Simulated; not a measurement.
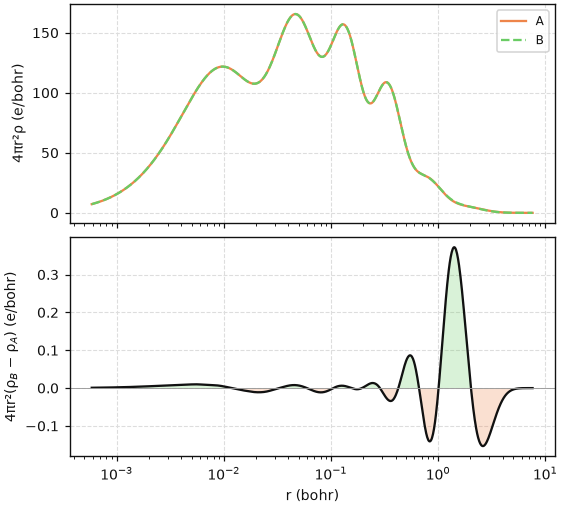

The radon ion Rn⁺ was computed in two configurations: [Xe] 4f14 5d10 6s1 6p6 (high spin); [Xe] 4f14 5d10 6s2 6p5 (high spin). Computed with the in-house radial solver: scalar-relativistic Kohn-Sham, r2SCAN, spin-polarised, spherical densities, finite nucleus.

The plot shows both radial densities and the radial density of run B less that of run A; on the logarithmic r axis, areas aren't charges.

Assign A and B and describe the change of the density.

A is [Xe] 4f14 5d10 6s1 6p6 (high spin); B is [Xe] 4f14 5d10 6s2 6p5 (high spin). B holds 0.24 electrons more than A where the difference is positive (most at r = 1.4 bohr) and 0.24 electrons fewer where it is negative (most at r = 2.6 bohr), with no net change. The energy of B less that of A is −15.1 eV.

Time and hardware: of two timed runs behind this, the shorter took 0.27 s of wall time and the longer 0.29 s, on one thread (processor not recorded).
